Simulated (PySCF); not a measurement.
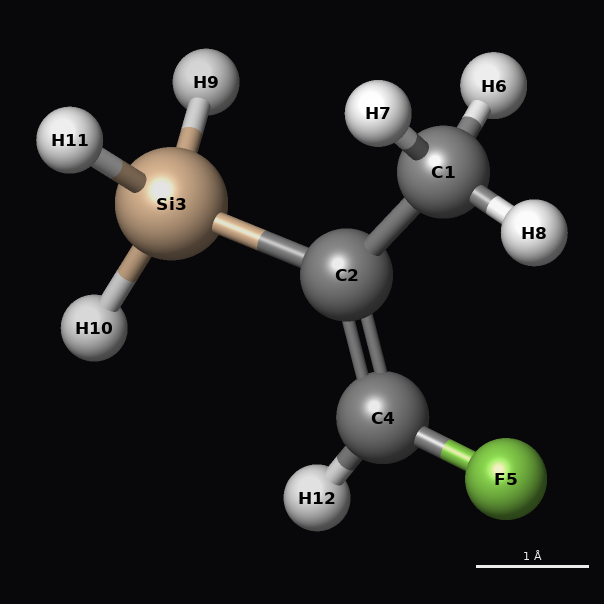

Orthographic view with a scale bar. Computed geometry: PBE0-D3(BJ)/def2-SVP optimisation. No frequency run is at hand to confirm it as a minimum.

Reconstruct the coordinates (Å) as seen: x to the right, y up, z towards the viewer, origin at the mean of the atomic positions.

```xyz
12
C3H7FSi
C    1.03   0.72   0.86
C    0.16  -0.20   0.05
Si  -1.41   0.44  -0.74
C    0.49  -1.48  -0.15
F    1.59  -2.03   0.35
H    1.48   1.50   0.22
H    0.44   1.25   1.63
H    1.84   0.17   1.36
H   -1.10   1.53  -1.71
H   -2.10  -0.68  -1.45
H   -2.32   1.01   0.30
H   -0.10  -2.20  -0.73
```

Timing: the PBE0-D3(BJ)/def2-SVP geometry optimisation behind this (12 atoms in its input) needed 32 s (wall time) on one thread (processor not recorded).
